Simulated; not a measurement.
# CBrFSi: what the fields show

```xyz
4

C     0.4477   -0.5959   -0.2490
Br   -0.9359    0.1498   -1.5208
F     1.6655   -0.6441   -0.7372
Si   -0.6660   -0.8753    1.0526
```

Geometry: B3LYP/6-31G*.

Level of theory: isolated molecule in a Gaussian basis; Kohn-Sham density functional theory, functional PBE0.

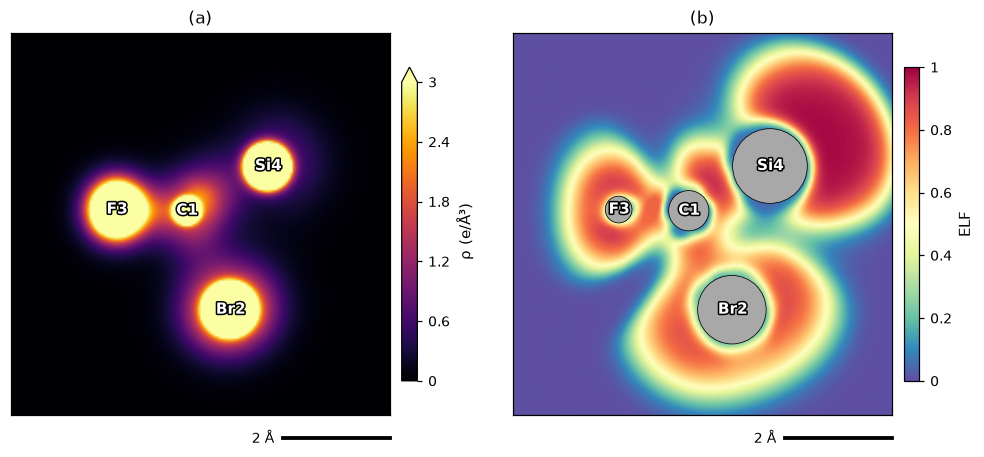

Figure 1. (a) electron density; (b) ELF on the molecular plane. Grey discs cover the atomic cores in the ELF map.

What does the map show?

Answer.
- Atoms in the plane: C, Br, F and Si.
- C–F (1.31 Å): the density is about 2.5 e/Å³ at the midpoint; the ELF peaks at about 0.80 between the atoms, as expected for a polar covalent bond.
- C–Si (1.74 Å): ρ at the midpoint is about 1.1 e/Å³; the ELF peaks at about 0.90 between the atoms; localised, covalent bonding.
- C–Br (2.02 Å): ρ at the midpoint is about 0.9 e/Å³; the ELF peaks at about 0.80 between the atoms: a covalent bond.
- The ELF also peaks beside Br2, F3 and Si4, away from the bonds: lone-pair regions.

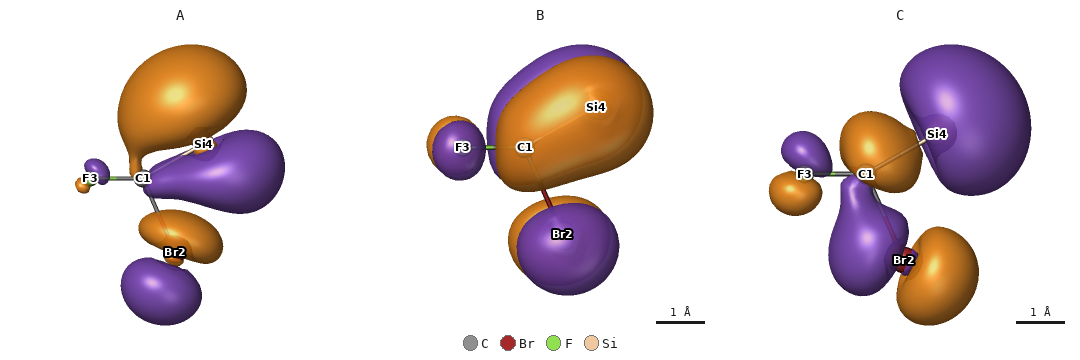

Figure 2. Three frontier orbitals at ±0.08 Å⁻³ᐟ² (orange and purple are the two phases), in no order.

Order the three orbitals by energy and name them.

Answer. C is the HOMO−1 (−8.45 eV). It lies mainly on Si4 (about 55 %), Br2 (about 25 %) and C1 (about 15 %); it is symmetric in the molecular plane (an in-plane orbital: σ, lone-pair or in-plane π type). B is the HOMO (−6.32 eV). By Hirshfeld shares it lies mainly on Si4 (about 40 %), C1 (about 35 %), Br2 (about 20 %) and F3 (about 10 %); it changes sign across the molecular plane (π type); π-bonding across C1–Si4; π-antibonding (a node) across C1–Br2. A is the LUMO (−2.78 eV). By Hirshfeld shares it lies mainly on Si4 (about 70 %), Br2 (about 20 %) and C1 (about 10 %); it is symmetric in the molecular plane (an in-plane orbital: σ, lone-pair or in-plane π type).

What is the HOMO–LUMO gap?

Answer. 3.54 eV between the orbital energies.

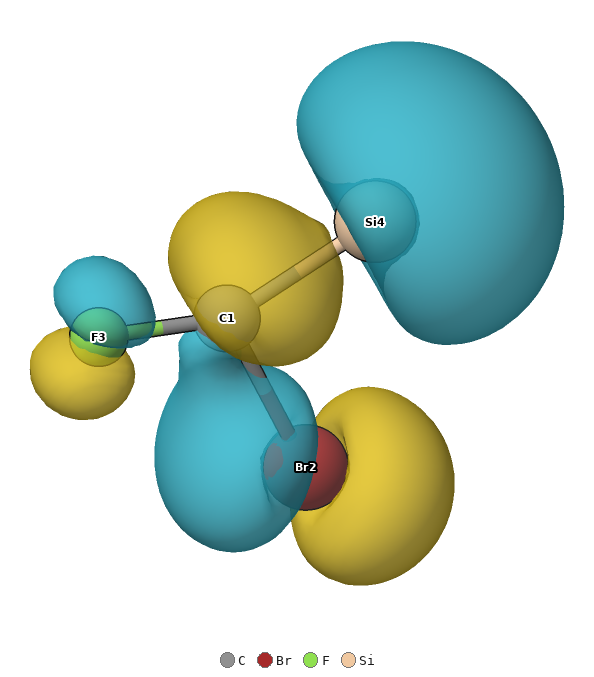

Figure 3. The HOMO−1 at ±0.1 Å⁻³ᐟ² (yellow and cyan are the two phases), seen at a tilt.

Where does this orbital lie, and at what energy?

Answer. Its weight (Hirshfeld) is mainly on Si4 (about 55 %), Br2 (about 25 %) and C1 (about 15 %); it is symmetric in the molecular plane (an in-plane orbital: σ, lone-pair or in-plane π type). Its energy is −8.45 eV.

Time and hardware: the run behind this (4 atoms in its input) needed 4.8 s on one thread of Intel Xeon 6975P-C (Granite Rapids). Launch command: `dft run input.yaml --threads 1 --pin off --max-ram 2610MiB --events-out events.jsonl --progress --plain --runs-dir runs`. The host was shared, so the time is rough. The program was a development build.
